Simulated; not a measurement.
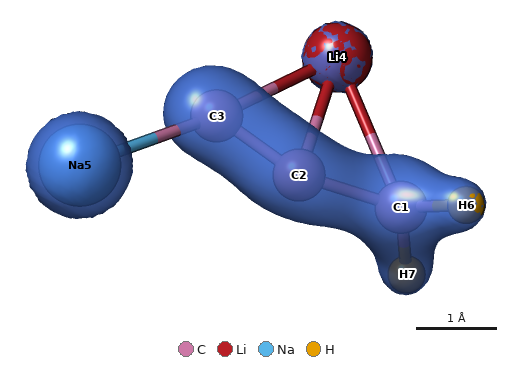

The picture shows: C$_{3}$H$_{2}$LiNa. Isosurface of the total electron density at 1 e/Å³ (blue), seen at a tilt.

Geometry: B3LYP/6-31G*.

Method: isolated molecule in a Gaussian basis; Kohn-Sham density functional theory, functional PBE0.

```xyz
7

C     0.8112   -0.0016    1.4848
C     0.2667    1.2723    1.7004
C    -0.5016    2.2693    1.5187
Li   -0.8164    0.6639    0.2224
Na   -0.3148    4.0727    2.8043
H     1.8115   -0.0659    1.0525
H     0.6104   -0.7778    2.2257
```

Which contacts does the surface bridge?

At this value the surface falls into three separate pieces. It bridges the sampled C–C (1.27 Å) and C–H (1.09 Å) contacts, where the density stays above the isovalue. It is pinched off along the sampled C–Li (1.93 Å) and C–Na (2.22 Å) contacts. On the grid the lowest density along these lines, outside the cores, is 2.5 e/Å³ (C–C, 1.27 Å), 0.31 e/Å³ (C–Li, 1.93 Å), 0.25 e/Å³ (C–Na, 2.22 Å) and 1.8 e/Å³ (C–H, 1.09 Å).

Cost: the run behind this (7 atoms in its input) took 9.6 s (wall time) on 2 threads of Intel Xeon at 2.5 GHz (Skylake/Cascade Lake). The host was shared, so the time is rough. The program was a development build.
